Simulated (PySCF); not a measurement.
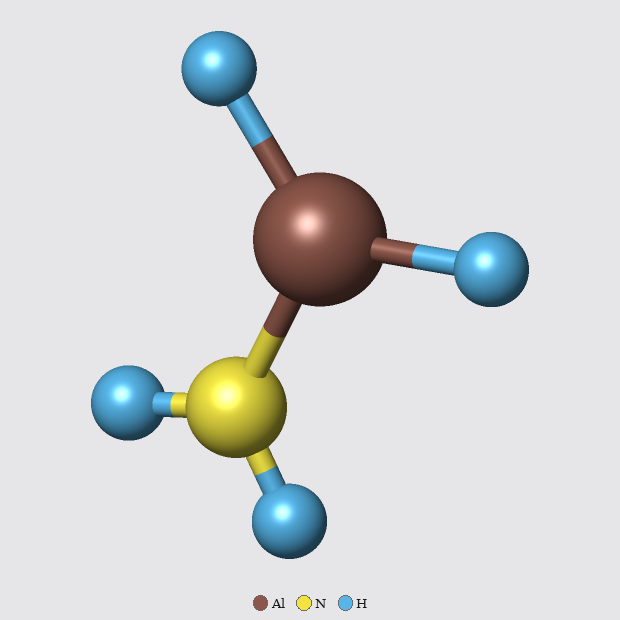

Computed geometry: PBE0-D4/def2-TZVP optimisation. No frequency run is at hand to confirm it as a minimum. Properties computed with CCSD(T)/CBS estimate, frozen core: MP2 correlation extrapolated from def2-TZVPP and def2-QZVPP, CCSD(T) minus MP2 from the smaller set (PySCF 2.14.0).

What does the calculation give?

The species is AlH4N.
- T1 diagnostic: 0.011
